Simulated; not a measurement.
Geometry relaxation, with input and output: Cd₂Au (part 1 of 2)

System: Cd₂Au (6 atoms in the cell).
Method: DFT with r2SCAN, PAW plane waves, no spin polarisation.

The structure is a generated one, with these elements put on the sites of a known structure type; it need not be a known phase. Figures and captions count atoms from 1; the log counts them from 0 in places.

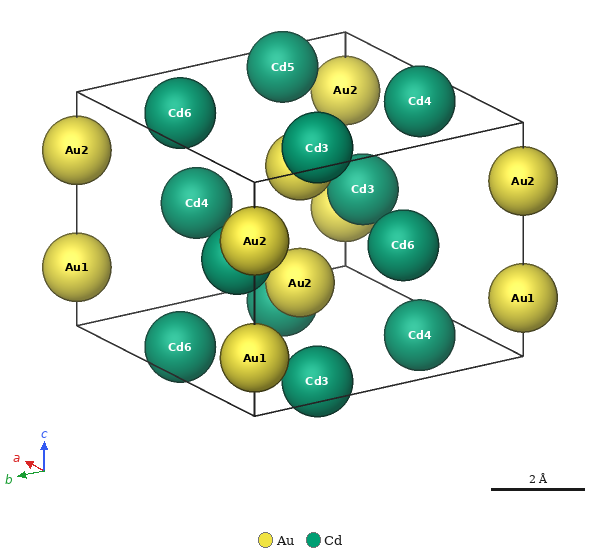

*The starting structure (spheres-only view of the cell 2 times as large as that of the calculation, set on its symmetry axes, seen at an oblique angle; atoms are numbered from 1 in the order of the input).*

**The input**
```yaml
crystal:
  lattice:
    - [0.0, 0.0, 5.396777]
    - [3.498268, -3.498268, 2.698388]
    - [3.498268, 3.498268, -2.698388]
  atoms:
    - { symbol: Au, position: [0.25, 0.0, 0.0] }
    - { symbol: Au, position: [0.75, 0.0, 0.0] }
    - { symbol: Cd, position: [0.66, 0.5, 0.82] }
    - { symbol: Cd, position: [0.16, 0.18, 0.5] }
    - { symbol: Cd, position: [0.34, 0.5, 0.18] }
    - { symbol: Cd, position: [0.84, 0.82, 0.5] }
  symmetry: { tolerance: 0.0003 }
kpoints:
  mp_grid: { grid: [7, 7, 7], shift: [0, 0, 0] }
magnetization:
  spin_polarized: false
scf:
  occupations: { method: fermi_dirac }
  lower_state_search: "off"
hamiltonian:
  pseudopotentials: { kind: paw }
  xc: r2scan
basis:
  ecutwfc: 500
  fft_grid_basis: typed
relax:
  max_steps: 80
  cell: { p_target: 0.0 }
output:
  forces: true
  stress: true
  eigenvalues: true
  bader: true
  populations: true
  elf: true
  write_potential: true
  volumetric_format: npy
  dos:
    e_range: [-12, 8]
    de: 0.05
    projected: { site_lists: { Au: [Au], Cd: [Cd] } }
  write_density: true
checkpoint:
  read: saved_state
```

Launch command:
```bash
dft run input.yaml --threads 2 --pin off --max-ram 3584MiB --backend cpu --events-out ev --progress --plain --runs-dir out
```

**Output**
```
Engine: dft, x86_64-unknown-linux-gnu
Pseudopotentials: kind: paw
Pseudopotential: Au, paw, valence charge 19, recommended cutoff 500 eV (meta_gga), Au.paw
Pseudopotential: Cd, paw, valence charge 20, recommended cutoff 500 eV (meta_gga), Cd.paw
Functional definition: r2SCAN
  parameter k0 = 0.174
  parameter k1 = 0.065
  parameter a1 = 4.9479
  exchange = r2scan_x(k0 = k0, k1 = k1, a1 = a1)
  correlation = r2scan_c
Crystal: 6 atoms, lattice volume = 132.090 Å³
Basis set: ecut = 500 eV, 3341 PW (Γ), exchange–correlation on 160×180×180 points (64 copies of the dense FFT grid, shifted against one another)
Bands: 71, of which v1, the nominal top of the filled ones, is band 59 counted from 1 (58 counted from 0)
Symmetry: 16 space group operations
Space group: I4/mcm (ITA 140), of the structure as read, at distance tolerance 1.5e-3 Å
k-points: 40 of 343
Non-local potential: Au, projectors of the file, l = 0: 3, l = 1: 2, l = 2: 2, l = 3: 1
Non-local potential: Cd, projectors of the file, l = 0: 3, l = 1: 2, l = 2: 2, l = 3: 1
PAW form: soft (Blöchl's): semilocal exchange-correlation on the pseudo side does not see the compensation charge
PAW frozen core: Au, regenerated for the run's functional (the file was generated under x = pbe(κ = 0.804, μ = 0.2195149727645171), c = pbe(β = 0.06672455060314922))
PAW frozen core: Cd, regenerated for the run's functional (the file was generated under x = pbe(κ = 0.804, μ = 0.2195149727645171), c = pbe(β = 0.06672455060314922))
PAW one-centre angular grid: Au, 590 points (default); XC on 160 Gauss nodes
PAW one-centre angular grid: Cd, 590 points (default); XC on 160 Gauss nodes
Initial density: read from a saved state, or passed on in memory by an earlier SCF of this step, an earlier step, the calling program or the single point that the run made first
Initial wavefunctions: pseudopotential atomic-orbital guess
Functional: x = r2scan, c = r2scan; τ floored in thin density (d = 2e-4 eV/Å³)
iter 1 solved again at ethr=4.84e-6 eV; its pass at ethr=3.10e-3 eV (dr2=5.71e-3 eV) is discarded
SCF iter   1: F=-59400.504713 eV  HF=-59400.502580 eV  |F-HF|=2.13e-3  |Δ(HF+E_count)|=         —  Δρ=1.87e-3  dr2=5.74e-3  dr2_τ=8.72e-4  ethr=4.84e-6  ⟨swp⟩=2.3  Hψ=14227  notcnv=0
preconditioner: auto → Kerker (q_TF=auto, 2.677 Å⁻¹)  [metal: Δε(μ)=0.029 eV  Ē_g=12.290 eV  σ=0.100 eV  W_gap=0.07  n_scr=46 (ndim 8)  ℏωp=27.0 eV  f_vac=0.000  D(μ)=2.17/eV (n_scr^D=12)]
SCF iter   2: F=-59400.506223 eV  HF=-59400.506089 eV  |F-HF|=1.34e-4  |Δ(HF+E_count)|=   3.51e-3  Δρ=1.12e-3  dr2=3.01e-3  dr2_τ=1.22e-4  ethr=4.84e-6  ⟨swp⟩=2.0  Hψ=4139  notcnv=0
SCF iter   3: F=-59400.507161 eV  HF=-59400.507151 eV  |F-HF|=9.56e-6  |Δ(HF+E_count)|=   1.06e-3  Δρ=4.19e-4  dr2=5.77e-4  dr2_τ=3.58e-5  ethr=2.55e-6  ⟨swp⟩=2.0  Hψ=4109  notcnv=0
SCF iter   4: F=-59400.507319 eV  HF=-59400.507277 eV  |F-HF|=4.21e-5  |Δ(HF+E_count)|=   1.26e-4  Δρ=1.88e-4  dr2=3.60e-5  dr2_τ=4.48e-6  ethr=4.89e-7  ⟨swp⟩=2.0  Hψ=4405  notcnv=0
SCF iter   5: F=-59400.507324 eV  HF=-59400.507320 eV  |F-HF|=3.45e-6  |Δ(HF+E_count)|=   4.27e-5  Δρ=4.67e-5  dr2=2.93e-6  dr2_τ=2.28e-7  ethr=3.05e-8  ⟨swp⟩=2.0  Hψ=4280  notcnv=0
SCF iter   6: F=-59400.507325 eV  HF=-59400.507324 eV  |F-HF|=5.70e-7  |Δ(HF+E_count)|=   3.96e-6  Δρ=2.15e-5  dr2=6.23e-7  dr2_τ=2.93e-8  ethr=2.48e-9  ⟨swp⟩=2.0  Hψ=4271  notcnv=0
SCF iter   7: F=-59400.507325 eV  HF=-59400.507325 eV  |F-HF|=9.01e-8  |Δ(HF+E_count)|=   7.68e-7  Δρ=7.25e-6  dr2=8.06e-8  dr2_τ=2.77e-9  ethr=8.47e-11  ⟨swp⟩=6.6  Hψ=18076  notcnv=0
SCF 1 converged in 7 iterations: F = -59400.507325 eV  dr2 = 8.06e-8
  greatest PAW one-centre occupation: 1.003 electrons in one spin orbital (limit 2), on the Au atom at site 1 (counted from 0), in its partial waves of l = 0
relax step   1: F+E_penalty+E_count = -59400.50732486 eV  Δ(F+E_penalty+E_count) = +0.000e0 eV  max|allowed force component| = 9.024e-2 eV/Å  Δτ_max = 0.0000 Å  P = -2.638 GPa  Ω = 132.090 Å³  (7 SCF iters, dr2 threshold 1.00e-7 eV, accepted)
Crystal: 6 atoms, lattice volume = 123.274 Å³
Basis set: ecut = 500 eV, 3097 PW (Γ), exchange–correlation on 160×180×180 points (64 copies of the dense FFT grid, shifted against one another)
Initial density: handed on by an earlier stage of this run
Initial wavefunctions: those handed on with the density
iter 1 solved again at ethr=2.44e-4 eV; its pass at ethr=3.10e-3 eV (dr2=2.87e-1 eV) is discarded
SCF iter   1: F=-59400.396300 eV  HF=-59399.165533 eV  |F-HF|=1.23e0  |Δ(HF+E_count)|=         —  Δρ=9.93e-3  dr2=2.89e-1  dr2_τ=2.49e0  ethr=2.44e-4  ⟨swp⟩=2.1  Hψ=12329  notcnv=0
preconditioner: auto → Kerker (q_TF=auto, 2.708 Å⁻¹)  [metal: Δε(μ)=0.063 eV  Ē_g=12.729 eV  σ=0.100 eV  W_gap=0.15  n_scr=46 (ndim 8)  ℏωp=28.0 eV  f_vac=0.000  D(μ)=1.78/eV (n_scr^D=12)]
SCF iter   2: F=-59400.602356 eV  HF=-59400.638131 eV  |F-HF|=3.58e-2  |Δ(HF+E_count)|=    1.47e0  Δρ=4.33e-3  dr2=5.17e-2  dr2_τ=4.18e-3  ethr=2.44e-4  ⟨swp⟩=3.6  Hψ=5801  notcnv=0
SCF iter   3: F=-59400.624362 eV  HF=-59400.633111 eV  |F-HF|=8.75e-3  |Δ(HF+E_count)|=   5.02e-3  Δρ=1.89e-3  dr2=1.35e-2  dr2_τ=3.63e-4  ethr=4.38e-5  ⟨swp⟩=1.1  Hψ=3437  notcnv=0  defer=1
SCF iter   4: F=-59400.631155 eV  HF=-59400.631524 eV  |F-HF|=3.69e-4  |Δ(HF+E_count)|=   1.59e-3  Δρ=7.34e-4  dr2=1.21e-3  dr2_τ=3.13e-5  ethr=1.15e-5  ⟨swp⟩=2.6  Hψ=4719  notcnv=0  defer=1
SCF iter   5: F=-59400.631466 eV  HF=-59400.631469 eV  |F-HF|=3.59e-6  |Δ(HF+E_count)|=   5.45e-5  Δρ=2.43e-4  dr2=1.29e-4  dr2_τ=6.18e-6  ethr=1.02e-6  ⟨swp⟩=2.9  Hψ=4699  notcnv=0  defer=1
SCF iter   6: F=-59400.631510 eV  HF=-59400.631505 eV  |F-HF|=4.80e-6  |Δ(HF+E_count)|=   3.59e-5  Δρ=6.74e-5  dr2=5.39e-6  dr2_τ=7.66e-7  ethr=1.10e-7  ⟨swp⟩=2.0  Hψ=4119  notcnv=0  defer=1
SCF iter   7: F=-59400.631512 eV  HF=-59400.631511 eV  |F-HF|=6.60e-7  |Δ(HF+E_count)|=   6.07e-6  Δρ=1.97e-5  dr2=4.66e-7  dr2_τ=2.80e-8  ethr=5.08e-10  ⟨swp⟩=11.8  Hψ=21459  notcnv=0
SCF 2 converged in 7 iterations: F = -59400.631512 eV  dr2 = 4.66e-7
relax step   2: F+E_penalty+E_count = -59400.63151208 eV  Δ(F+E_penalty+E_count) = -1.242e-1 eV  max|allowed force component| = 3.658e-2 eV/Å  Δτ_max = 0.0534 Å  P = +1.575 GPa  Ω = 123.274 Å³  energy of the carried Pulay correction = +4.885e-3 eV  (7 SCF iters, dr2 threshold 6.00e-7 eV, accepted)
Crystal: 6 atoms, lattice volume = 126.207 Å³
Basis set: ecut = 500 eV, 3187 PW (Γ), exchange–correlation on 160×180×180 points (64 copies of the dense FFT grid, shifted against one another)
iter 1 solved again at ethr=2.63e-5 eV; its pass at ethr=3.10e-3 eV (dr2=3.11e-2 eV) is discarded
SCF iter   1: F=-59400.613862 eV  HF=-59400.530770 eV  |F-HF|=8.31e-2  |Δ(HF+E_count)|=         —  Δρ=3.65e-3  dr2=3.18e-2  dr2_τ=9.45e-2  ethr=2.63e-5  ⟨swp⟩=2.0  Hψ=11734  notcnv=0
preconditioner: auto → Kerker (q_TF=auto, 2.698 Å⁻¹)  [metal: Δε(μ)=0.008 eV  Ē_g=12.571 eV  σ=0.100 eV  W_gap=0.02  n_scr=46 (ndim 8)  ℏωp=27.7 eV  f_vac=0.000  D(μ)=1.73/eV (n_scr^D=12)]
SCF iter   2: F=-59400.637791 eV  HF=-59400.639899 eV  |F-HF|=2.11e-3  |Δ(HF+E_count)|=   1.09e-1  Δρ=1.17e-3  dr2=3.24e-3  dr2_τ=8.71e-4  ethr=2.63e-5  ⟨swp⟩=2.1  Hψ=4820  notcnv=0
SCF iter   3: F=-59400.638867 eV  HF=-59400.639763 eV  |F-HF|=8.96e-4  |Δ(HF+E_count)|=   1.36e-4  Δρ=6.65e-4  dr2=1.31e-3  dr2_τ=3.40e-5  ethr=2.74e-6  ⟨swp⟩=1.0  Hψ=3001  notcnv=0
SCF iter   4: F=-59400.639497 eV  HF=-59400.639540 eV  |F-HF|=4.36e-5  |Δ(HF+E_count)|=   2.23e-4  Δρ=1.52e-4  dr2=9.58e-5  dr2_τ=4.93e-6  ethr=1.11e-6  ⟨swp⟩=2.0  Hψ=5369  notcnv=0
SCF iter   5: F=-59400.639517 eV  HF=-59400.639517 eV  |F-HF|=3.47e-7  |Δ(HF+E_count)|=   2.31e-5  Δρ=7.47e-5  dr2=1.31e-5  dr2_τ=3.62e-7  ethr=8.12e-8  ⟨swp⟩=2.0  Hψ=3041  notcnv=0
SCF iter   6: F=-59400.639521 eV  HF=-59400.639520 eV  |F-HF|=5.09e-7  |Δ(HF+E_count)|=   3.23e-6  Δρ=2.28e-5  dr2=6.17e-7  dr2_τ=2.70e-8  ethr=1.11e-8  ⟨swp⟩=2.0  Hψ=4174  notcnv=0
SCF iter   7: F=-59400.639521 eV  HF=-59400.639521 eV  |F-HF|=4.34e-8  |Δ(HF+E_count)|=   6.65e-7  Δρ=7.15e-6  dr2=7.15e-8  dr2_τ=5.79e-9  ethr=5.08e-10  ⟨swp⟩=9.9  Hψ=18439  notcnv=0
SCF 3 converged in 7 iterations: F = -59400.639521 eV  dr2 = 7.15e-8
relax step   3: F+E_penalty+E_count = -59400.63952110 eV  Δ(F+E_penalty+E_count) = -8.009e-3 eV  max|allowed force component| = 3.523e-3 eV/Å  Δτ_max = 0.0040 Å  P = -0.473 GPa  Ω = 126.207 Å³  energy of the carried Pulay correction = +3.223e-3 eV  (7 SCF iters, dr2 threshold 6.00e-7 eV, accepted)
Crystal: 6 atoms, lattice volume = 125.515 Å³
Basis set: ecut = 500 eV, 3161 PW (Γ), exchange–correlation on 160×180×180 points (64 copies of the dense FFT grid, shifted against one another)
iter 1 solved again at ethr=2.06e-6 eV; its pass at ethr=3.10e-3 eV (dr2=2.44e-3 eV) is discarded
SCF iter   1: F=-59400.639419 eV  HF=-59400.629640 eV  |F-HF|=9.78e-3  |Δ(HF+E_count)|=         —  Δρ=9.48e-4  dr2=2.61e-3  dr2_τ=1.37e-2  ethr=2.06e-6  ⟨swp⟩=2.2  Hψ=11688  notcnv=0
preconditioner: auto → Kerker (q_TF=auto, 2.700 Å⁻¹)  [metal: Δε(μ)=0.030 eV  Ē_g=12.601 eV  σ=0.100 eV  W_gap=0.07  n_scr=46 (ndim 8)  ℏωp=27.7 eV  f_vac=0.000  D(μ)=1.73/eV (n_scr^D=12)]
SCF iter   2: F=-59400.641630 eV  HF=-59400.641784 eV  |F-HF|=1.54e-4  |Δ(HF+E_count)|=   1.21e-2  Δρ=3.47e-4  dr2=2.66e-4  dr2_τ=4.63e-5  ethr=2.06e-6  ⟨swp⟩=2.0  Hψ=5031  notcnv=0
SCF iter   3: F=-59400.641706 eV  HF=-59400.641771 eV  |F-HF|=6.56e-5  |Δ(HF+E_count)|=   1.24e-5  Δρ=1.82e-4  dr2=1.00e-4  dr2_τ=2.87e-6  ethr=2.25e-7  ⟨swp⟩=1.4  Hψ=2861  notcnv=0
SCF iter   4: F=-59400.641756 eV  HF=-59400.641759 eV  |F-HF|=3.26e-6  |Δ(HF+E_count)|=   1.23e-5  Δρ=5.23e-5  dr2=8.33e-6  dr2_τ=3.50e-7  ethr=8.50e-8  ⟨swp⟩=2.8  Hψ=4911  notcnv=0
SCF iter   5: F=-59400.641759 eV  HF=-59400.641759 eV  |F-HF|=3.32e-7  |Δ(HF+E_count)|=   3.27e-7  Δρ=2.30e-5  dr2=1.46e-6  dr2_τ=4.30e-8  ethr=7.06e-9  ⟨swp⟩=2.0  Hψ=3012  notcnv=0
SCF iter   6: F=-59400.641759 eV  HF=-59400.641759 eV  |F-HF|=3.24e-8  |Δ(HF+E_count)|=   1.08e-7  Δρ=9.12e-6  dr2=2.04e-7  dr2_τ=8.91e-9  ethr=5.08e-10  ⟨swp⟩=9.8  Hψ=18101  notcnv=0
SCF 4 converged in 6 iterations: F = -59400.641759 eV  dr2 = 2.04e-7
relax step   4: F+E_penalty+E_count = -59400.64175891 eV  Δ(F+E_penalty+E_count) = -2.238e-3 eV  max|allowed force component| = 4.281e-3 eV/Å  Δτ_max = 0.0035 Å  P = -0.010 GPa  Ω = 125.515 Å³  energy of the carried Pulay correction = +3.612e-3 eV  (6 SCF iters, dr2 threshold 6.00e-7 eV, accepted)
Crystal: 6 atoms, lattice volume = 125.494 Å³
iter 1 solved again at ethr=1.90e-7 eV; its pass at ethr=3.10e-3 eV (dr2=2.25e-4 eV) is discarded
SCF iter   1: F=-59400.641575 eV  HF=-59400.640052 eV  |F-HF|=1.52e-3  |Δ(HF+E_count)|=         —  Δρ=2.93e-4  dr2=2.36e-4  dr2_τ=3.25e-3  ethr=1.90e-7  ⟨swp⟩=2.0  Hψ=11024  notcnv=0
preconditioner: auto → Kerker (q_TF=auto, 2.700 Å⁻¹)  [metal: Δε(μ)=0.033 eV  Ē_g=12.598 eV  σ=0.100 eV  W_gap=0.08  n_scr=46 (ndim 8)  ℏωp=27.7 eV  f_vac=0.000  D(μ)=1.73/eV (n_scr^D=12)]
SCF iter   2: F=-59400.641836 eV  HF=-59400.641836 eV  |F-HF|=1.31e-7  |Δ(HF+E_count)|=   1.78e-3  Δρ=1.15e-4  dr2=1.23e-5  dr2_τ=2.30e-6  ethr=1.90e-7  ⟨swp⟩=2.0  Hψ=5317  notcnv=0
SCF iter   3: F=-59400.641839 eV  HF=-59400.641840 eV  |F-HF|=1.13e-6  |Δ(HF+E_count)|=   4.18e-6  Δρ=5.02e-5  dr2=4.02e-6  dr2_τ=3.44e-7  ethr=1.04e-8  ⟨swp⟩=2.0  Hψ=4404  notcnv=0
SCF iter   4: F=-59400.641820 eV  HF=-59400.641821 eV  |F-HF|=1.13e-7  |Δ(HF+E_count)|=   1.99e-5  Δρ=1.95e-5  dr2=7.88e-7  dr2_τ=1.01e-8  ethr=3.41e-9  ⟨swp⟩=2.0  Hψ=4244  notcnv=0
SCF iter   5: F=-59400.641821 eV  HF=-59400.641821 eV  |F-HF|=3.78e-8  |Δ(HF+E_count)|=   1.46e-7  Δρ=7.22e-6  dr2=1.59e-7  dr2_τ=5.88e-9  ethr=6.68e-10  ⟨swp⟩=2.0  Hψ=3476  notcnv=0
SCF iter   6: F=-59400.641821 eV  HF=-59400.641821 eV  |F-HF|=1.57e-8  |Δ(HF+E_count)|=   2.02e-8  Δρ=3.00e-6  dr2=3.06e-8  dr2_τ=1.83e-9  ethr=1.35e-10  ⟨swp⟩=2.0  Hψ=3952  notcnv=0
SCF iter   7: F=-59400.641821 eV  HF=-59400.641821 eV  |F-HF|=1.29e-9  |Δ(HF+E_count)|=   2.52e-9  Δρ=1.96e-6  dr2=5.55e-9  dr2_τ=8.42e-11  ethr=8.39e-12  ⟨swp⟩=7.0  Hψ=14253  notcnv=0
SCF 5 converged in 7 iterations: F = -59400.641821 eV  dr2 = 5.55e-9
relax step   5: F+E_penalty+E_count = -59400.64182073 eV  Δ(F+E_penalty+E_count) = -6.182e-5 eV  max|allowed force component| = 3.137e-4 eV/Å  Δτ_max = 0.0024 Å  P = +0.001 GPa  Ω = 125.494 Å³  energy of the carried Pulay correction = +3.624e-3 eV  (7 SCF iters, dr2 threshold 9.91e-9 eV, accepted)
Initial wavefunctions: pseudopotential atomic-orbital guess (no wavefunctions were taken with the density)
iter 1 solved again at ethr=7.46e-9 eV; its pass at ethr=3.10e-3 eV (dr2=8.81e-6 eV) is discarded
SCF iter   1: F=-59400.638963 eV  HF=-59400.638952 eV  |F-HF|=1.10e-5  |Δ(HF+E_count)|=         —  Δρ=1.28e-4  dr2=2.29e-6  dr2_τ=3.81e-5  ethr=7.46e-9  ⟨swp⟩=4.2  Hψ=17877  notcnv=0
preconditioner: auto → Kerker (q_TF=auto, 2.700 Å⁻¹)  [metal: Δε(μ)=0.032 eV  Ē_g=12.598 eV  σ=0.100 eV  W_gap=0.08  n_scr=46 (ndim 8)  ℏωp=27.7 eV  f_vac=0.000  D(μ)=1.74/eV (n_scr^D=12)]
SCF iter   2: F=-59400.638964 eV  HF=-59400.638963 eV  |F-HF|=1.54e-6  |Δ(HF+E_count)|=   1.06e-5  Δρ=6.74e-5  dr2=6.33e-7  dr2_τ=8.51e-7  ethr=1.94e-9  ⟨swp⟩=2.0  Hψ=4270  notcnv=0
SCF iter   3: F=-59400.638964 eV  HF=-59400.638964 eV  |F-HF|=2.80e-8  |Δ(HF+E_count)|=   1.61e-6  Δρ=4.39e-6  dr2=6.05e-9  dr2_τ=6.29e-9  ethr=5.36e-10  ⟨swp⟩=2.3  Hψ=4954  notcnv=0
SCF iter   4: F=-59400.638964 eV  HF=-59400.638964 eV  |F-HF|=1.67e-9  |Δ(HF+E_count)|=   3.00e-8  Δρ=1.13e-6  dr2=6.88e-10  dr2_τ=2.23e-10  ethr=5.13e-12  ⟨swp⟩=2.0  Hψ=5194  notcnv=0
SCF iter   5: F=-59400.638964 eV  HF=-59400.638964 eV  |F-HF|=1.46e-10  |Δ(HF+E_count)|=   1.85e-9  Δρ=1.80e-7  dr2=2.91e-11  dr2_τ=4.77e-12  ethr=1.00e-12  ⟨swp⟩=5.2  Hψ=14027  notcnv=0
SCF 6 converged in 5 iterations: F = -59400.638964 eV  dr2 = 2.91e-11
relax step   6: F+E_penalty+E_count = -59400.63896438 eV  Δ(F+E_penalty+E_count) = +2.856e-3 eV  max|allowed force component| = 3.412e-4 eV/Å  Δτ_max = 0.0000 Å  P = -0.019 GPa  Ω = 125.494 Å³  stress off target by 2.54e-2 GPa  SCF on the basis re-selected at this cell (its energy is not comparable with the rows above)  (5 SCF iters)
```

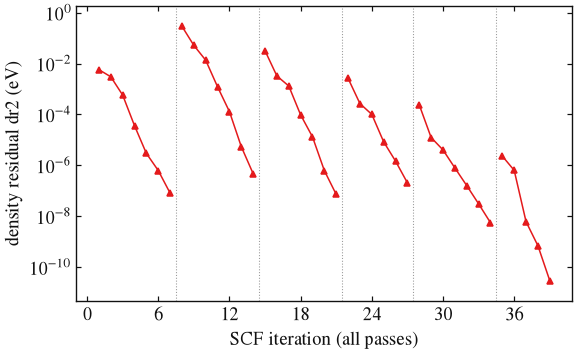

*Convergence of the self-consistent field: density residual dr2 against the SCF iteration. The dotted lines part the SCF passes of the relaxation: geometry steps, rejected trials and re-solves on a re-selected basis.*

The 6 passes take 5 to 7 iterations each, 39 in all.

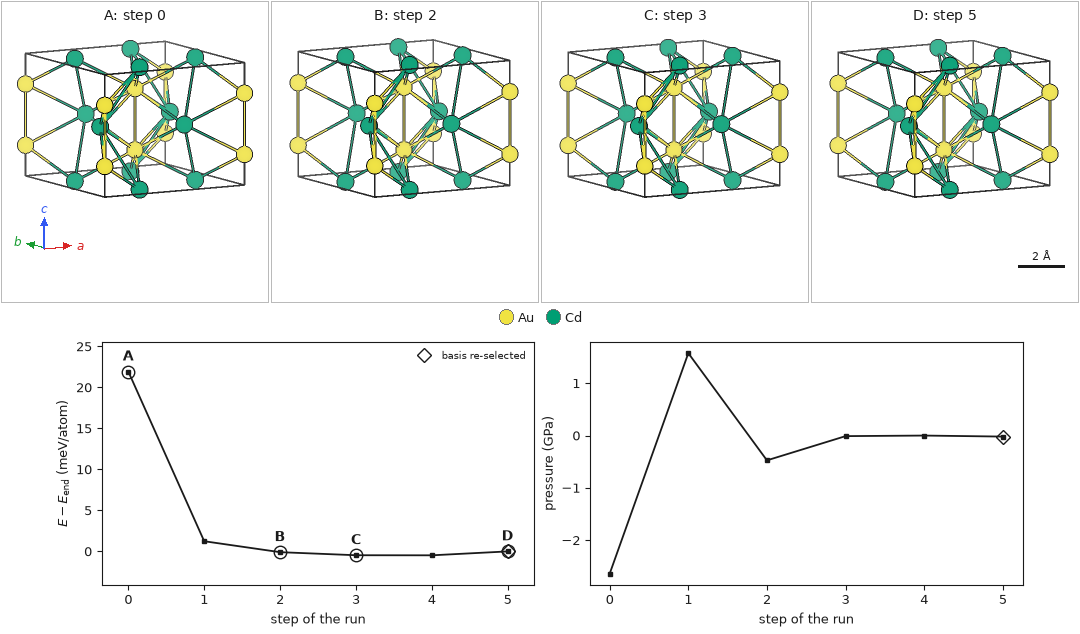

*Frames of the relaxation (ball-and-stick view of the cell 2 times as large as that of the calculation, set on its symmetry axes, seen at an oblique angle) above the curves, on which the letters mark them (the first geometry is step 0 here and step 1 in the log).*

The run behind this (6 atoms in its input) took 92 s of wall time on 2 threads of Intel Xeon Platinum 8488C (Sapphire Rapids), with a peak memory of 0.98 GiB. The host was shared, and the program was a development build.
